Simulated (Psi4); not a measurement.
# M06-L/def2-SVP (core potential) run of SnH3Cl (SMILES [Cl][SnH3])

Aim: the energy change on altering one bond length of SnH3Cl at M06-L/def2-SVP (core potential), from 2 runs. 

The results are computed with Psi4 1.11.

1 further run of the same task is left out (it didn't finish).

### Step 1. Starting point

SnH3Cl: 5 atoms, total charge 0, spin state singlet. SMILES: `[Cl][SnH3]`. Geometry: relaxed at PBE0-D4/def2-TZVP.

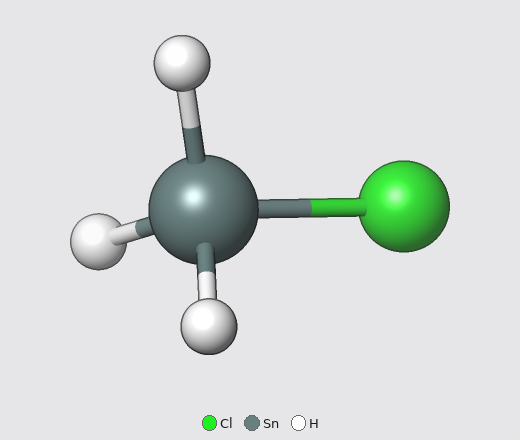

Viewed from a chosen angle; chlorine green, tin teal, hydrogen white.

### Step 2. The energy at M06-L/def2-SVP (core potential)

Input file run.py:

```python
import psi4

psi4.set_memory(1600000000)
psi4.set_num_threads(1)
psi4.core.set_output_file('run.log', False)

geom = psi4.geometry("""
0 1
Cl    -1.839400     0.332400     1.029900
Sn     0.168900    -0.044500    -0.097500
H     -0.120500     0.362900    -1.722400
H      0.522700    -1.694200     0.111100
H      1.318200     0.969900     0.637400
symmetry c1
no_reorient
no_com
""")

psi4.set_options(dict(puream=True, e_convergence=1e-09, d_convergence=1e-08, scf_type='pk', dft_radial_points=99, dft_spherical_points=590))

result, w = psi4.energy("m06-l/def2-SVP", molecule=geom, return_wfn=True)
psi4.oeprop(w, "DIPOLE", "LOWDIN_CHARGES", "QUADRUPOLE", title="M06-L")
print(f'total energy {result:.8f} hartree = {result * 27.211386:.5f} eV')
```

Command:

```console
python run.py
```

run.log:

```text
[...]
    !!!  WARNING: ECP capability is in beta. Please check occupations closely.  !!!
[...]
  Running in c1 symmetry.
[...]
  Nuclear repulsion =  114.226496944951634
[...]
  Multiplicity = 1
[...]
  Nalpha       = 21
  Nbeta        = 21
[...]
    Number of basis functions: 59
[...]
   @RKS iter   1:  -676.27482726939479   -1.25934e+00   5.44444e-03 DIIS/ADIIS
[...]
   @RKS iter  11:  -676.33053964159365   -2.38742e-12   2.59547e-09 DIIS
[...]
    Orbital Energies [Eh]
    ---------------------
    Doubly Occupied:
       1A   -101.109110     2A     -9.378564     3A     -7.088930
       4A     -7.081979     5A     -7.081979     6A     -5.046941
       7A     -3.403736     8A     -3.396891     9A     -3.396891
      10A     -1.007474    11A     -1.002153    12A     -1.002152
      13A     -0.997845    14A     -0.997845    15A     -0.750844
      16A     -0.490753    17A     -0.329401    18A     -0.328317
      19A     -0.328305    20A     -0.269542    21A     -0.269539
[...]
  @RKS Final Energy:  -676.33053964159365
   => Energetics <=
    Nuclear Repulsion Energy =            114.2264969449516343
    One-Electron Energy =               -1241.3488900858324087
    Two-Electron Energy =                 498.4321239738857230
    DFT Exchange-Correlation Energy =     -47.6402704745985659
    Empirical Dispersion Energy =           0.0000000000000000
    VV10 Nonlocal Energy =                  0.0000000000000000
    Total Energy =                       -676.3305396415936457
[...]
 Multipole Moments:
 ------------------------------------------------------------------------------------
     Multipole            Electronic (a.u.)      Nuclear  (a.u.)        Total (a.u.)
 ------------------------------------------------------------------------------------
 L = 1.  Multiply by 2.5417464519 to convert [e a0] to [Debye]
 Dipole X            :         49.7163271          -48.8184288            0.8978982
 Dipole Y            :         -8.3138986            8.1454755           -0.1684231
 Dipole Z            :        -27.6960499           27.1920251           -0.5040248
 Magnitude           :                                                    1.0433737
 L = 2.  Multiply by 1.3450342976 to convert [e a0^2] to [Debye ang]
 Quadrupole XX       :       -246.2650699          214.8733117          -31.3917582
 Quadrupole XY       :         36.8471768          -36.4612869            0.3858898
[...]
```

The script printed:

```text
total energy -676.33053964 hartree = -18403.89138 eV
```

It took 20 s on 1 thread of AMD EPYC 7R43 (Zen 3), shared host; peak memory 1.3 GiB.

### Step 3. The distorted shape: energy and forces at M06-L/def2-SVP (core potential)

Input file clh3sn.inp:

```
memory 1.6 GB

molecule molecule1 {
  0 1
  Cl    -2.011801     0.180235     0.919661
  Sn    -0.003501    -0.196665    -0.207739
  H     -0.292901     0.210735    -1.832639
  H      0.350299    -1.846365     0.000861
  H      1.318200     0.969900     0.637400
  symmetry c1
  no_reorient
  no_com
}

set basis def2-SVP
set puream true
set e_convergence 1e-09
set d_convergence 1e-08
set scf_type pk
set dft_radial_points 99
set dft_spherical_points 590

result, w = gradient("m06-l", return_wfn=True)
oeprop(w, "MAYER_INDICES", "WIBERG_LOWDIN_INDICES", "LOWDIN_CHARGES", title="M06-L")
```

Command:

```console
psi4 clh3sn.inp clh3sn.out -n 1
```

clh3sn.out:

```text
[...]
    !!!  WARNING: ECP capability is in beta. Please check occupations closely.  !!!
[...]
  Running in c1 symmetry.
[...]
  Nuclear repulsion =  113.154314776165180
[...]
  Multiplicity = 1
[...]
  Nalpha       = 21
  Nbeta        = 21
[...]
    Number of basis functions: 59
[...]
   @RKS iter   1:  -676.26384693164300   -1.30013e+00   5.51789e-03 ADIIS/DIIS
[...]
   @RKS iter  11:  -676.31983410714201   -2.27374e-13   4.56923e-09 DIIS
[...]
    Orbital Energies [Eh]
    ---------------------
    Doubly Occupied:
       1A   -101.113600     2A     -9.383012     3A     -7.093414
       4A     -7.086462     5A     -7.086370     6A     -5.053207
       7A     -3.409531     8A     -3.403800     9A     -3.402647
      10A     -1.012761    11A     -1.007624    12A     -1.007146
      13A     -1.003766    14A     -1.002601    15A     -0.754740
      16A     -0.485503    17A     -0.333306    18A     -0.332589
      19A     -0.313657    20A     -0.273329    21A     -0.270104
[...]
  @RKS Final Energy:  -676.31983410714201
   => Energetics <=
    Nuclear Repulsion Energy =            113.1543147761651795
    One-Electron Energy =               -1239.0732781851863820
    Two-Electron Energy =                 497.1933995279587180
    DFT Exchange-Correlation Energy =     -47.5942702260795016
    Empirical Dispersion Energy =           0.0000000000000000
    VV10 Nonlocal Energy =                  0.0000000000000000
    Total Energy =                       -676.3198341071420145
[...]
 Multipole Moments:
 ------------------------------------------------------------------------------------
     Multipole            Electronic (a.u.)      Nuclear  (a.u.)        Total (a.u.)
 ------------------------------------------------------------------------------------
 L = 1.  Multiply by 2.5417464519 to convert [e a0] to [Debye]
 Dipole X            :         62.9171024          -62.1758465            0.7412559
 Dipole Y            :          3.3569011           -3.6440817           -0.2871807
 Dipole Z            :        -19.2331391           18.6508429           -0.5822963
 Magnitude           :                                                    0.9853943
[...]
  -Total Gradient:
     Atom            X                  Y                   Z
    ------   -----------------  -----------------  -----------------
       1        0.009333118172    -0.001913816574    -0.005420983662
       2       -0.033658956254    -0.024565123757    -0.015771153426
       3       -0.000260593456    -0.002109782307     0.004239541997
       4       -0.002177228956     0.004013887770    -0.001229464961
       5        0.026839362389     0.024557659411     0.018136243427
[...]
```

Run time: 23 s. Hardware: 1 thread of AMD EPYC 7R43 (Zen 3), shared host; peak memory 1.2 GiB.

### Step 4. Outcome

Level: M06-L/def2-SVP (core potential).

| quantity | value |
| --- | --- |
| first shape: total energy | -676.33054 Eh |
| first shape: dipole moment | 2.65 D |
| first shape: HOMO energy | -7.33 eV |
| first shape: LUMO energy | -0.90 eV |
| first shape: HOMO–LUMO gap | 6.44 eV |
| distorted shape: total energy | -676.31983 Eh |
| distorted shape: dipole moment | 2.50 D |
| distorted shape: HOMO energy | -7.35 eV |
| distorted shape: LUMO energy | -1.29 eV |
| distorted shape: HOMO–LUMO gap | 6.06 eV |
| distorted shape: largest force on an atom | 2.291 eV/Å |
| energy change with the Sn2–H5 bond stretched from 1.700 to 1.955 Å | 0.291 eV |

What this shows: With the Sn2–H5 bond stretched from 1.700 to 1.955 Å the energy rises by 0.29 eV (28.1 kJ/mol). The first shape isn't relaxed at this level, so the change isn't measured from a minimum.
